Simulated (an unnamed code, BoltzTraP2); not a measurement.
# Carriers in SnCl2 (invented, CdI2 type)

Wanted: the gap, valleys, effective masses and constant-relaxation-time transport of SnCl2 (invented, CdI2 type).

Calculated with the unnamed code; DFT PBEsol, scalar-relativistic, plane waves, PAW.

## (1) Starting point

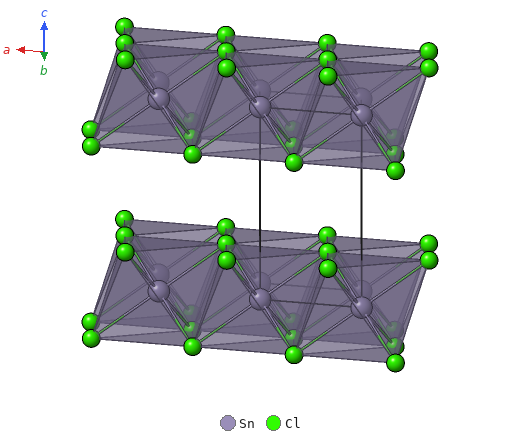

The cell as given, from a free direction (tin purple, chlorine green). 2×1×1 cells are drawn. Some periodic images of atoms are drawn too.

Coordinates:

```cif
data_structure
_symmetry_space_group_name_H-M 'P-3m1'
_symmetry_Int_Tables_number 164
_cell_length_a 3.9032
_cell_length_b 3.9032
_cell_length_c 6.4870
_cell_angle_alpha 90.000
_cell_angle_beta 90.000
_cell_angle_gamma 120.000
_cell_volume 85.59
loop_
_atom_site_label
_atom_site_type_symbol
_atom_site_symmetry_multiplicity
_atom_site_Wyckoff_symbol
_atom_site_fract_x
_atom_site_fract_y
_atom_site_fract_z
_atom_site_occupancy
Sn1 Sn 1 a 0.00000 0.00000 0.00000 1
Cl1 Cl 2 d 0.33333 0.66667 0.24564 1
```

## (2) A first look on a coarse mesh

A coarse mesh with broad smearing shows cheaply whether there is a gap and how far the cell is from rest. The later settings follow from it.

input.yaml reads:

```yaml
crystal:
  lattice:
    - [3.90323, 0.0, 0.0]
    - [-1.951615, 3.380297, 0.0]
    - [0.0, 0.0, 6.48697]
  atoms:
    - { symbol: Sn, position: [0.0, 0.0, 0.0] }
    - { symbol: Cl, position: [0.333333, 0.666667, 0.245644] }
    - { symbol: Cl, position: [0.666667, 0.333333, 0.754356] }
kpoints:
  mp_grid: { grid: [6, 6, 4] }
hamiltonian:
  xc: pbesol
scf:
  occupations: { method: gaussian, width: 0.1 }
output:
  forces: true
  stress: true
  eigenvalues: true
```

Launch:

```bash
dft run input.yaml --threads 2 --pin off --max-ram 5120MiB --backend cpu --events-out ev --progress --plain --runs-dir out
```

Numbers of over 12 decimals in the logs are rounded to 6 here.

What it wrote:

```text
Warning: the atoms were moved onto the symmetric positions of the space group found under crystal.symmetry.tolerance 1.0e-5 (fractional; no operation is sought that the atoms, as they stand in a round, miss by more than twice it, and no atom is moved by as much as it), and the run uses the moved positions. Before a round's move an operation carried an atom to 3.90e-6 Å from where it should land, the largest such dist [...]
Engine: dft, x86_64-unknown-linux-gnu
Pseudopotentials: kind: paw
Pseudopotential: Sn, paw, valence charge 14, recommended cutoff 420 eV (normal), Sn.paw
Pseudopotential: Cl, paw, valence charge 7, recommended cutoff 420 eV (normal), Cl.paw
Functional definition: PBEsol
  exchange = pbesol_x
  correlation = pbesol_c
Crystal: 3 atoms, lattice volume = 85.590 Å³
Basis set: ecut = 420 eV, 1689 PW (Γ), exchange–correlation on 54×54×90 points (8 copies of the dense FFT grid, shifted against one another)
Bands: 18, of which v1, the nominal top of the filled ones, is band 14 counted from 1 (13 counted from 0)
Symmetry: 12 space group operations
Space group: P-3m1 (ITA 164), of the structure as read, at distance tolerance 4.4e-5 Å
k-points: 24 of 144
Non-local potential: Sn, projectors of the file, l = 0: 2, l = 1: 2, l = 2: 2, l = 3: 2
Non-local potential: Cl, projectors of the file, l = 0: 2, l = 1: 2, l = 2: 2
PAW form: soft (Blöchl's): semilocal exchange-correlation on the pseudo side does not see the compensation charge
PAW frozen core: Sn, regenerated for the run's functional, and the local potential with it (the file was generated under x = pbe(κ = 0.804, μ = 0.219515), c = pbe(β = 0.066725))
PAW frozen core: Cl, regenerated for the run's functional, and the local potential with it (the file was generated under x = pbe(κ = 0.804, μ = 0.219515), c = pbe(β = 0.066725))
PAW one-centre angular grid: Sn, 590 points (default); XC on 64 Gauss nodes
PAW one-centre angular grid: Cl, 110 points (default); XC on 64 Gauss nodes
Initial density: superposition of atomic densities (neutral atoms: chi_scale 0, normalization atom), corrected by the library's trained network
Initial wavefunctions: pseudopotential atomic-orbital guess
Functional: x = pbesol(κ = 0.804, μ = 0.123457), c = pbesol(β = 0.046)
SCF iter   1: F=—  HF=-8074.055592 eV  |F-HF|=—  |Δ(HF+E_count)|=         —  Δρ=4.72e-3  dr2=3.07e-2  ethr=1.77e-3  ⟨swp⟩=6.2  Hψ=2382  notcnv=0
preconditioner: auto → Resta (q_TF=auto, 2.265 Å⁻¹)  ε∞=2.8  [insulator: Δε(μ)=2.183 eV  Ē_g=15.834 eV  σ=0.100 eV  W_gap=1.00  n_scr=22 (ndim 8)  ℏωp=21.2 eV  f_vac=0.136  D(μ)=0.00/eV (n_scr^D=0)  ε∞_Penn≈2.8]
SCF iter   2: F=—  HF=-8074.045796 eV  |F-HF|=—  |Δ(HF+E_count)|=   9.80e-3  Δρ=1.65e-3  dr2=2.07e-3  ethr=1.09e-4  ⟨swp⟩=2.7  Hψ=828  notcnv=0
SCF iter   3: F=—  HF=-8074.045338 eV  |F-HF|=—  |Δ(HF+E_count)|=   4.58e-4  Δρ=5.26e-4  dr2=1.92e-4  ethr=7.38e-6  ⟨swp⟩=2.8  Hψ=782  notcnv=0
SCF iter   4: F=—  HF=-8074.045350 eV  |F-HF|=—  |Δ(HF+E_count)|=   1.16e-5  Δρ=1.41e-4  dr2=1.51e-5  ethr=6.86e-7  ⟨swp⟩=2.4  Hψ=556  notcnv=0
SCF iter   5: F=—  HF=-8074.045365 eV  |F-HF|=—  |Δ(HF+E_count)|=   1.46e-5  Δρ=2.37e-5  dr2=6.92e-7  ethr=5.40e-8  ⟨swp⟩=2.1  Hψ=615  notcnv=0
SCF iter   6: F=-8074.045366 eV  HF=-8074.045366 eV  |F-HF|=5.60e-8  |Δ(HF+E_count)|=   1.24e-6  Δρ=4.54e-6  dr2=2.50e-8  ethr=3.57e-10  ⟨swp⟩=6.9  Hψ=2178  notcnv=0
SCF 1 converged in 6 iterations: F = -8074.045366 eV  dr2 = 2.50e-8
  greatest PAW one-centre occupation: 0.993 electrons in one spin orbital (limit 2), on the Sn atom at site 0 (counted from 0), in its partial waves of l = 2
SCF converged after 6 iterations
Free energy (F): -8074.045366 eV
Harris-Foulkes:  -8074.045366 eV  (|F-HF|=5.60e-8)
Internal energy: -8074.045366 eV  (E = F + TS)
E sigma→0 (E₀):  -8074.045366 eV
Fermi energy:    5.229204 eV
--- Per-component energies (eV) ---
  E_band       = -196.568444
  E_kinetic    = 508.273675
  E_local      = -2011.636895  (includes V_loc(G=0)·N_el)
  E_nonlocal   = 26.674131
  E_hartree    = 980.157053
  E_xc         = -593.102371
  E_vxc        = -341.375861  (∫ρ·V_xc dr)
  E_paw        = -5342.252433  (= ΣΔE_a)
  E_vpaw       = -338.817737  (= ΣTr[D̂ρ^β])
  E_aug_tail   = 0.000187  (compensation charges beyond the density's cutoff)
  E_ewald      = -1642.600416
  E_core_change = 0.441704  (= ΣΔE_core)
  E_smearing   = -0.000000  (= −TS)
  E_closure    = 0.000000  (closes the sum)
  Σ components = -8074.045366   (vs F -8074.045366, Δ=0.00e0)
--- Forces (eV/Å), atoms counted from 1 ---
  atom   1  Sn     0.00000000    -0.00000000     0.00000000
  atom   2  Cl     0.00000000     0.00000000     0.46094971
  atom   3  Cl     0.00000000    -0.00000000    -0.46094971
  max |Σ_I F_I| component: 3.70e-17 eV/Å
--- Stress (GPa, compression-positive) ---
        5.074589      -0.000000      -0.000000
       -0.000000       5.074589       0.000000
       -0.000000       0.000000       2.777837
  P = ⅓ Tr σ = 4.3090 GPa (43.090 kbar)
--- Band table (eV; the first three rows and the last of 24) ---
  k-point 0: bands = [... 10 lower, 1.7040, 1.7092, 1.7092, 3.1524, 6.5365, 8.5041, 8.5041, 11.4842]
  k-point 1: bands = [... 10 lower, 1.5882, 1.7397, 1.7397, 3.5600, 6.4521, 8.4664, 8.4664, 11.5967]
  k-point 2: bands = [... 10 lower, 1.5698, 1.7622, 1.7622, 3.8883, 6.3520, 8.4296, 8.4296, 11.8504]
  k-point 23: bands = [... 10 lower, 0.0836, 1.6112, 1.6112, 4.1034, 7.7368, 7.7368, 9.1470, 12.2595]
```

The job ended after 0.88 s (2 threads of Intel Xeon Platinum 8488C (Sapphire Rapids), shared host; peak memory 0.41 GiB; 1.6 s of CPU time).

Numbers from this step:

- free energy: -8074.0454 eV
- pressure: 4.309 GPa
- energy per atom: -2691.3485 eV
- volume per atom: 28.53 Å³
- VBM k: 0.3333, 0.3333, -0.5
- CBM k: 0, 0, -0.5
- gap on the ground-state mesh: 2.249 eV
- direct gap on the ground-state mesh: 2.464 eV

Force by atom:

| atom | x (eV/Å) | y (eV/Å) | z (eV/Å) | size |
| --- | --- | --- | --- | --- |
| Sn1 | 0.000 | 0.000 | 0.000 | 0.000 |
| Cl2 | 0.000 | 0.000 | 0.461 | 0.461 |
| Cl3 | 0.000 | 0.000 | -0.461 | 0.461 |

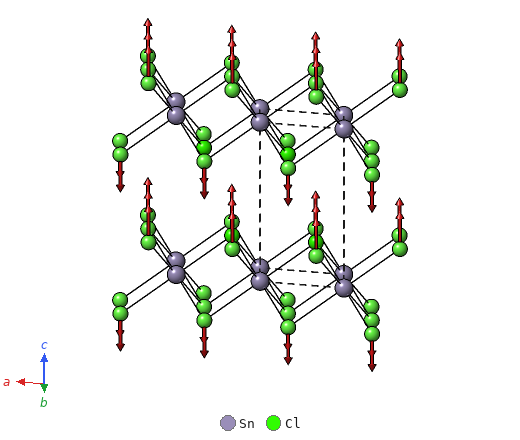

Force as arrows, the longest 0.461 eV/Å. 2×1×1 cells are drawn. Some periodic images of atoms are drawn too.

The cell starts compressed (4.3 GPa), and the mesh shows a gap of 2.25 eV.

[end of part 1 of 4]

[Launcher and loader lines and one remark on files are left out of these logs.]

[Logs are printed without paths, hosts, clocks, repeated set-up lines and the standing remarks that a program may print on its own settings, such as how far it seeks lower states.]

[Hosts, paths, dates, database ids (printed as entryN), source tags and the programs' standing remarks are cut or masked in the printed files.]
